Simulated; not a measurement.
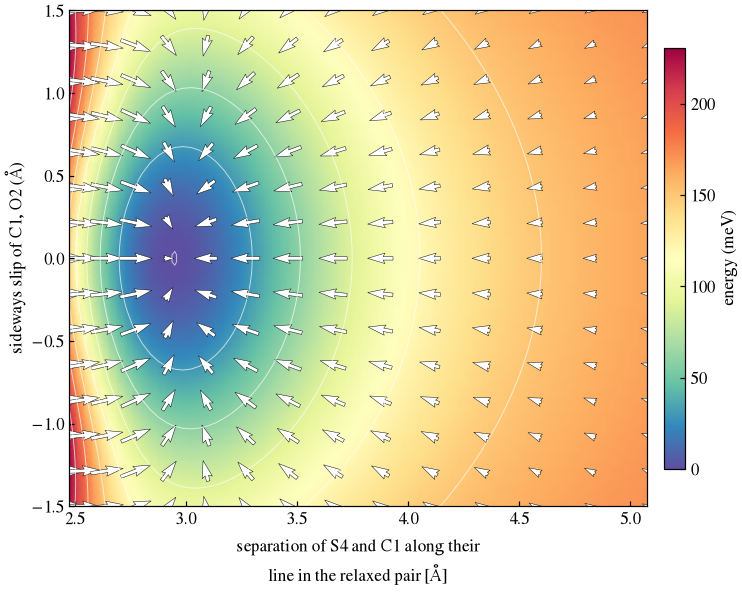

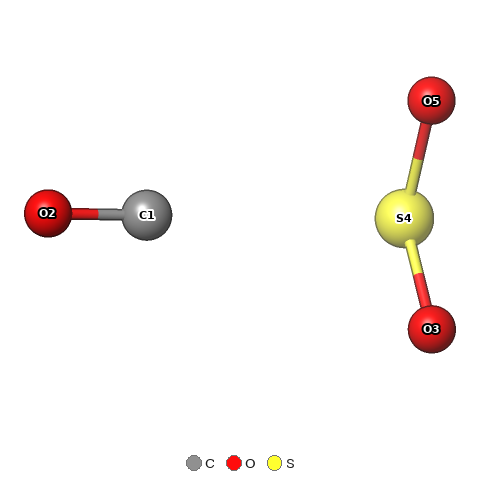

Energy landscape of the pair CO···O₂S. The first coordinate is: separation of S4 and C1 along their line in the relaxed pair; the second: sideways slip of C1, O2. Nothing is relaxed (both partners rigid). The scan uses a 15 × 15 grid. Points are written as (first, second). All energies are given in meV relative to the lowest grid point. These are results of RKS SPW92 (LDA)/def2-SVPD, not measurements.

The picture shows a smooth colour map with a few white contour lines, arrows along the force (downhill), their lengths compressed. Between grid points the surface is interpolated. The second picture is the structure at the lowest point.

**Where are the wells?**

The lowest grid point is at (2.924 Å, 0.000 Å). No other kind of well shows on this grid. The highest grid point, (2.474 Å, 1.286 Å), lies 231 meV above the lowest. Round the minimum the two coordinates are nearly uncoupled.

Grid values (meV):

```csv
"second ↓, first →",2.474,2.539,2.645,2.775,2.924,3.089,3.268,3.459,3.662,3.875,4.097,4.329,4.569,4.818,5.074
1.500,226,190,148,117,101,99,105,115,127,139,148,156,162,167,171
1.286,231,188,139,103,85,82,90,103,118,132,143,152,159,165,169
1.071,224,178,124,85,66,64,74,90,108,125,138,148,156,163,168
0.857,207,160,105,66,47,47,59,78,99,118,133,145,154,161,166
0.643,185,138,84,46,29,31,46,68,91,112,129,142,152,159,165
0.429,163,118,65,29,14,18,35,59,85,108,126,140,150,158,164
0.214,147,103,52,17,4,9,28,54,81,105,124,139,149,157,164
0.000,142,98,48,13,0,6,26,52,79,104,123,138,149,157,164
−0.214,147,103,52,17,3,9,28,54,81,105,124,139,149,157,164
−0.429,162,117,65,29,14,18,35,59,85,108,126,140,150,158,164
−0.643,184,138,84,45,29,31,46,68,91,112,129,142,152,159,165
−0.857,206,159,104,65,47,47,59,79,99,118,133,145,154,161,166
−1.071,223,177,124,85,66,64,74,91,108,125,138,148,156,163,168
−1.286,230,188,138,103,85,82,90,103,118,132,143,152,159,165,169
−1.500,225,189,147,117,101,99,105,116,128,139,148,156,162,167,171
```

Each point was launched as `dft run input.yaml --threads 1 --pin off --max-ram 2560MiB --backend cpu --events-out ev --progress --plain --runs-dir out`. Time for the 225 points that were run: 13 min on 1 thread of Arm Neoverse N1 (shared host).
